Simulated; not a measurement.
# H-terminated Si(111) with 2 oxygen atoms in back bonds of a 2×2 cell: bands and core levels, part 3 of 3

Aim: core-level components, unfolded bands and work function of H-terminated Si(111) with 2 oxygen atoms in back bonds of a 2×2 cell.

DFT, PBE, plane-wave PAW, default files, scalar-relativistic.

So far, gap on the k-mesh (eV): step 2 (bands by layer) 1.10.

## (3) Core levels by total-energy differences

XPS shifts tell sites apart. Each chosen atom gets a core hole in a self-consistent pass of its own.

File input.yaml:

```yaml
crystal:
  lattice:
    - [7.6791796437, 0.0, 0.0]
    - [3.8395898218, 6.6503646517, 0.0]
    - [0.0, 0.0, 24.4837769138]
  atoms:
    - { symbol: H, position: [0.1757372551, -0.0878686275, 0.7206868471] }
    - { symbol: H, position: [0.478938221, 0.006443344, 0.6943949006] }
    - { symbol: H, position: [0.0022083137, 0.4988958431, 0.6912468731] }
    - { symbol: H, position: [0.478938221, 0.5146184351, 0.6943949006] }
    - { symbol: Si_h, position: [0.0797707292, -0.0398853646, 0.6657471133] }
    - { symbol: Si, position: [0.486956579, 0.0044366839, 0.6330632395] }
    - { symbol: Si, position: [0.0005723892, 0.4997138054, 0.6300053152] }
    - { symbol: Si_h, position: [0.486956579, 0.508606737, 0.6330632395] }
    - { symbol: O, position: [0.9265491036, 0.1999373755, 0.6598977625] }
    - { symbol: O_h, position: [0.9265491036, 0.8735135209, 0.6598977625] }
    - { symbol: Si_h, position: [0.8193519874, 0.3539896285, 0.6065251015] }
    - { symbol: Si, position: [0.3310524259, 0.3344737871, 0.5999496576] }
    - { symbol: Si, position: [0.8193519874, 0.8266583841, 0.6065251015] }
    - { symbol: Si, position: [0.3288325601, 0.83558372, 0.5997772432] }
    - { symbol: Si, position: [0.8343998254, 0.3244694631, 0.5088615358] }
    - { symbol: Si, position: [0.3318192717, 0.3340903641, 0.5046215669] }
    - { symbol: Si, position: [0.8343998254, 0.8411307115, 0.5088615358] }
    - { symbol: Si, position: [0.3314169218, 0.8342915391, 0.5044420263] }
    - { symbol: Si_h, position: [0.1639285962, 0.1677990634, 0.473488691] }
    - { symbol: Si, position: [0.6646625952, 0.1676687024, 0.4729696721] }
    - { symbol: Si, position: [0.1639285962, 0.6682723404, 0.473488691] }
    - { symbol: Si, position: [0.6715132443, 0.6642433779, 0.4763209149] }
    - { symbol: Si, position: [0.166666667, 0.1666666665, 0.377546039] }
    - { symbol: Si, position: [0.666666667, 0.1666666665, 0.377546039] }
    - { symbol: Si, position: [0.166666667, 0.6666666665, 0.377546039] }
    - { symbol: Si, position: [0.666666667, 0.6666666665, 0.377546039] }
    - { symbol: Si, position: [0.0, 0.0, 0.345534924] }
    - { symbol: Si, position: [0.5, 0.0, 0.345534924] }
    - { symbol: Si, position: [0.0, 0.5, 0.345534924] }
    - { symbol: Si, position: [0.5, 0.5, 0.345534924] }
    - { symbol: H, position: [0.0, 0.0, 0.285903602] }
    - { symbol: H, position: [0.5, 0.0, 0.285903602] }
    - { symbol: H, position: [0.0, 0.5, 0.285903602] }
    - { symbol: H, position: [0.5, 0.5, 0.285903602] }
kpoints:
  mp_grid: { grid: [3, 3, 1] }
scf:
  occupations: { method: fermi_dirac, width: 0.02 }
  n_extra_bands: 24
hamiltonian:
  xc: pbe
  pseudopotentials: { kind: paw }
output:
  forces: true
  write_potential: true
  volumetric_format: []
  core_levels:
    shells: { Si_h: "2p", O_h: "1s" }
    counted_from: conduction_bottom
    add_spin: false
efield:
  axis: 3
  dipole_correction: true
```

On the command line:

```bash
$ dft run input.yaml --threads 4 --pin off --max-ram 8192MiB --backend cpu --events-out ev --progress --plain --runs-dir out
```

Numbers of over 12 decimals in the logs are rounded to 6 here.

Output:

```text
[...]
Crystal: 34 atoms, lattice volume = 1250.370 Å³
Basis set: ecut = 420 eV, 24399 PW (Γ), exchange–correlation on 108×108×360 points (8 copies of the dense FFT grid, shifted against one another)
Bands: 82, of which v1, the nominal top of the filled ones, is band 58 counted from 1 (57 counted from 0)
Symmetry: 1 space group operations
[...]
k-points: 5 of 9 (time reversal used)
[...]
SCF iter   1: F=—  HF=-16520.787035 eV  |F-HF|=—  |Δ(HF+E_count)|=         —  Δρ=2.40e-3  dr2=4.78e-1  ethr=1.77e-3  p=-0.099 e·Å  D=-1.43e-2 V/Å  ΔV_dip=0.35 eV  dr2_dipole=1.51e-3  V_vac-E_F(+/−)=4.19/3.84 eV  ⟨swp⟩=8.4  Hψ=2290  notcnv=0  defer=29
[...]
SCF iter   9: F=-16520.715533 eV  HF=-16520.715533 eV  |F-HF|=3.18e-9  |Δ(HF+E_count)|=   2.59e-7  Δρ=9.18e-7  dr2=1.76e-8  ethr=8.62e-11  p=-0.114 e·Å  D=-1.64e-2 V/Å  ΔV_dip=0.40 eV  dr2_dipole=1.88e-12  V_vac-E_F(+/−)=4.54/4.13 eV  ⟨swp⟩=27.8  Hψ=4235  notcnv=0
SCF 1 converged in 9 iterations: F = -16520.715533 eV  dr2 = 1.76e-8
[...]
── core hole 1/5: 2p of Si_h 4 ──
── 2p of Si_h 4: 101.336 eV over the cell without the hole, in 13 iterations ──
── core hole 2/5: 2p of Si_h 7 ──
── 2p of Si_h 7: 99.930 eV over the cell without the hole, in 12 iterations ──
── core hole 3/5: 1s of O_h 9 ──
── 1s of O_h 9: 530.761 eV over the cell without the hole, in 12 iterations ──
── core hole 4/5: 2p of Si_h 10 ──
── 2p of Si_h 10: 100.326 eV over the cell without the hole, in 13 iterations ──
── core hole 5/5: 2p of Si_h 18 ──
── 2p of Si_h 18: 99.947 eV over the cell without the hole, in 15 iterations ──
SCF converged after 9 iterations
Free energy (F): -16520.715533 eV
[...]
Internal energy: -16520.715533 eV  (E = F + TS)
E sigma→0 (E₀):  -16520.715533 eV
Fermi energy:    0.112324 eV
Dipole field:    D = -0.016427 V/Å  (p = -0.113508 e·Å, saw-weighted, corrected)
Work function:   Φ+ = 4.5352 eV   Φ− = 4.1330 eV
[...]
--- Forces (eV/Å), atoms counted from 1 ---
  atom   1  H        0.00899563    -0.00519586     0.01019095
  atom   2  H        0.00121171    -0.00279845     0.00252392
  atom   3  H       -0.00563558     0.00325358     0.00236644
  atom   4  H        0.00302962     0.00034977     0.00252412
  atom   5  Si_h    -0.02047717     0.01182788    -0.01965322
  atom   6  Si       0.00262503     0.01085647    -0.00368748
  atom   7  Si       0.00471995    -0.00272605     0.00142179
  atom   8  Si_h    -0.00808924    -0.00770193    -0.00368763
  atom   9  O        0.00679726    -0.00493747    -0.00988293
  atom  10  O_h      0.00766800    -0.00341872    -0.00988954
  atom  11  Si_h    -0.00309019    -0.00809219     0.00736415
  atom  12  Si      -0.00529855     0.00305873    -0.00557019
  atom  13  Si       0.00546448     0.00672385     0.00736806
  atom  14  Si      -0.00001546     0.00000923     0.01788506
  atom  15  Si      -0.00160672     0.00041084     0.00907769
  atom  16  Si       0.00145625    -0.00084100    -0.00021014
  atom  17  Si      -0.00115922     0.00118625     0.00907736
  atom  18  Si      -0.00036849     0.00021295    -0.00255275
  atom  19  Si_h     0.00053370     0.00491002    -0.00402818
  atom  20  Si       0.00497846    -0.00287438    -0.00428648
  atom  21  Si      -0.00398546    -0.00291709    -0.00402833
  atom  22  Si       0.00354057    -0.00204400    -0.00616363
  atom  23  Si      -0.06778785     0.03216513    -0.17090649
  atom  24  Si       0.02630750    -0.01518873    -0.24941455
  atom  25  Si      -0.06174986     0.04262337    -0.17090660
  atom  26  Si       0.10840554    -0.06258805     0.28165533
  atom  27  Si      -0.00129575     0.00074801     0.81078617
  atom  28  Si       0.02431402     0.05107471     0.89517855
  atom  29  Si       0.01290247    -0.00744903     0.81513048
  atom  30  Si      -0.03207497    -0.04659373     0.89517849
  atom  31  H        0.00020440    -0.00011802    -0.77857792
  atom  32  H       -0.01888760    -0.02797570    -0.77239777
  atom  33  H       -0.00641299     0.00370257    -0.77947357
  atom  34  H        0.01478389     0.03034503    -0.77239785
  max |Σ_I F_I| component: 1.33e-5 eV/Å
--- Band table (eV; the first three rows and the last of 5) ---
  k-point 0: bands = [... 54 lower, -1.0458, -0.6918, -0.5424, -0.4385, 0.6631, 0.8028, 0.8475, 1.0015, ... 20 higher]
  k-point 1: bands = [... 54 lower, -1.5871, -1.3377, -1.0854, -0.8108, 0.8771, 1.2372, 1.5029, 1.6481, ... 20 higher]
  k-point 2: bands = [... 54 lower, -1.4371, -1.2692, -1.0607, -0.7840, 0.8608, 1.1506, 1.5594, 1.7093, ... 20 higher]
  k-point 4: bands = [... 54 lower, -1.7210, -1.6644, -1.2754, -1.1917, 1.4277, 1.6557, 2.0281, 2.1642, ... 20 higher]
--- Core levels from the conduction bottom, as differences alone (as output.core_levels.counted_from types it; a hole's nearest image at 7.7 Å) ---
  the holes have no spin, as output.core_levels.add_spin types it
  atom         alike  shell      binding/eV   shift/eV difference/eV images/eV   SCF
  Si_h 4           1     2p               –     +0.000       101.336         –    13
  Si_h 7           1     2p               –     -1.406        99.930         –    12
  O_h 9            1     1s               –     +0.000       530.761         –    12
  Si_h 10          1     2p               –     -1.010       100.326         –    13
  Si_h 18          1     2p               –     -1.389        99.947         –    15
  the dataset of Si_h with a 2p hole: scattering error 0.000 eV (0.000 eV in the local channel); free atom: scalar-relativistic, large and small components
  the two lines of Si_h's 2p: 2p1/2 +0.408 eV and 2p3/2 -0.204 eV off its levels, 1 : 2 in strength
  the dataset of O_h with a 1s hole: scattering error 0.001 eV (0.001 eV in the local channel); free atom: scalar-relativistic, large and small components
```

Wall time 2 min (4 threads of Intel Xeon at 2.80GHz (Skylake/Cascade Lake), shared host); peak memory 2.5 GiB.

Numbers from this step:

```yaml
symmetry_operations: 1
```

Levels are total-energy differences with one electron taken from the core. The electron stays in the lowest empty state, so these are excitation energies, not binding energies. The hole's nearest image is 7.7 Å away, and the holes carry no spin, so absolute levels are rough.

| atom | region | shell | level (eV) | shift (eV) | potential at nucleus, shift (V) | j lines (eV) | doubts |
| --- | --- | --- | --- | --- | --- | --- | --- |
| Si5 | layer 1 | 2p | 101.34 | +1.39 | +0.68 | 101.74 / 101.13 | - |
| Si8 | layer 1 | 2p | 99.93 | -0.02 | -0.39 | 100.34 / 99.73 | - |
| O10 | adsorbate | 1s | 530.76 | - | +0.00 | - | - |
| Si11 | layer 2 | 2p | 100.33 | +0.38 | +0.33 | 100.73 / 100.12 | - |
| Si19 | middle | 2p | 99.95 | +0.00 | +0.00 | 100.35 / 99.74 | - |

Levels of p, d and f shells are means over their two j lines, weighted by degeneracy; the splitting comes from the atom's own solve. Shifts count from the last listed atom of each element. With the electron kept in the cell, its attraction to the hole differs by site and enters these shifts. A higher potential at the nucleus binds core electrons more tightly, so that column is a rough initial-state shift.

The intensity has structure finer than the step of the table below, so its rows give means over 0.25 eV, whole bins alone (the curve runs from 98.2 to 103 eV). Peaks (eV: height): 99.738: 100, 100.242: 67.6, 101.123: 50.0, 101.753: 24.9.

The Si 2p lines of the listed atoms alone (other atoms of the cell aren't counted), as Gaussians 0.3 eV wide, no depth weighting. Table of intensity by Si 2p level; means over each step:

| Si 2p level (eV) | intensity (%) |
| --- | --- |
| 99.00 | 1.3e-4 |
| 99.25 | 0.324 |
| 99.50 | 24.8 |
| 99.75 | 86.6 |
| 100.00 | 50.7 |
| 100.25 | 64.6 |
| 100.50 | 33.0 |
| 100.75 | 23.6 |
| 101.00 | 33.3 |
| 101.25 | 31.5 |
| 101.50 | 7.36 |
| 101.75 | 21.4 |
| 102.00 | 4.83 |
| 102.25 | 0.0467 |
| 102.50 | 0 |

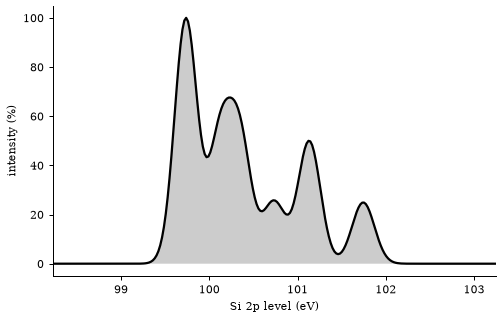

Intensity, plotted against Si 2p level.

## (4) Results

```yaml
ionisation_potential: 5.09 eV (upper face; lower face 4.68 eV)
electron_affinity_kohn_sham: 3.98 eV (slab's lowest empty level against the upper vacuum)
si_core_shifts_among_the_listed_atoms_from_the_last_listed_one: -0.02 to +1.39 eV
```

In words: The valence top of H-terminated Si(111) with 2 oxygen atoms in back bonds of a 2×2 cell lies 5.09 eV (upper face; lower face 4.68 eV) below the vacuum and the lowest empty level 3.98 eV below the vacuum of the upper face. Only the strongest levels a point were stored, too few to count surface states. The upper face's value lies 0.40 eV above that of the hydrogen-covered lower face; the difference is the dipole step of the groups. Core shifts: Si -0.02 to +1.39 eV. Among the sites run, the most bound Si 2p level is that of Si5 (layer 1), bonded to 2 O, 1 Si and 1 H; the least bound, 1.41 eV shallower, that of Si8 (layer 1), bonded to 3 Si and 1 H. That is the order that electronegative neighbours give as a rule, though screening of the hole enters too. These are excitation energies with the electron kept in the cell, so its attraction to the hole, which differs by site, enters the order. At 21.2 eV the valence spectrum has its highest listed peaks within 10.8 eV at 0.8 eV (O 2p), 4.1 eV (O 2p), 7.1 eV (O 2p) and 9.2 eV (O 2p). At 1486.7 eV the valence spectrum has its highest listed peaks within 13 eV at 2.5 eV (Si 3p), 3.5 eV (mixed, Si 3p leading), 6.4 eV (Si 3s) and 9.3 eV (Si 3s). The shell named is the one with most of the intensity, cross sections included, not always the one with most states there. In the main run, from 1486.7 eV towards hard X-rays the Si 3s share grows by 23 points, as its cross section falls more slowly with photon energy than those of the shells it gains on. The spectra rest on a 3×3×1 mesh, so closely spaced maxima can be ripples of the mesh. The slab's own atoms span 7.8 Å, so bulk bands appear as a few quantum-well levels, and states of the two faces can mix. The affinity uses the Kohn–Sham gap, which is too small, so the true affinity is lower and the true ionisation potential usually higher.

[Logs are printed without paths, hosts, clocks, repeated set-up lines and the standing remarks that a program may print on its own settings, such as how far it seeks lower states.]

[Hosts, paths, dates, database ids (printed as entryN), source tags and the programs' standing remarks are cut or masked in the printed files.]

[Maps of the electrostatic potential energy from the program leave out the sawtooth potential of an applied field or a dipole correction, so their vacuum need not be flat; work functions include it.]
